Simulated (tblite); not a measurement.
Frequency calculation, with input and output: C₂

C₂, multiplicity 3, computed with GFN2-xTB harmonic vibrations, gas phase (tblite 0.8.0).

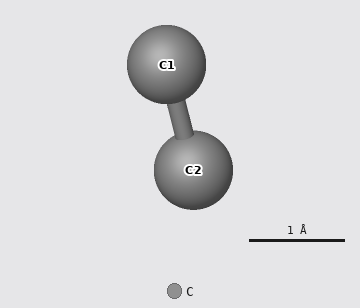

*The input geometry (ball-and-stick view, seen at an oblique angle; atoms are numbered from 1 in the order of the input).*

Bond lengths as drawn: C–C 1.25 Å.

### Input file
```
{"job": {"kind": "ir", "xc": "GFN2-xTB", "basis": "xTB"}, "charge": 0, "multiplicity": 3}
C     -1.291259    -0.189570    -0.006061
C     -0.059664     0.013794    -0.028695
```

The first line tells a small driver script what to run in tblite; the rest is the geometry in Å.

Run on 1 CPU thread, shared host.

Command:
```bash
OMP_NUM_THREADS=1 python <driver script> task.json out
```

### The program's output
```
mode    cm-1     km/mol
  1    1943.1      0.00
ZPE 11.622  H(298)-E 20.301  G(298)-E -39.220 kJ/mol  S 199.63 J/(mol K)
```

### Key numbers

| quantity | value |
| --- | --- |
| outcome | converged |
| total energy | −107.4536 eV |
| zero-point energy | 2.7780 kcal/mol |
| peak memory | 0.45 GiB |

The GFN2-xTB harmonic vibrations run behind this (2 atoms in its input) took 0.05 s (wall time) on one thread of Arm Neoverse V1. The machine was shared, so the time is rough.
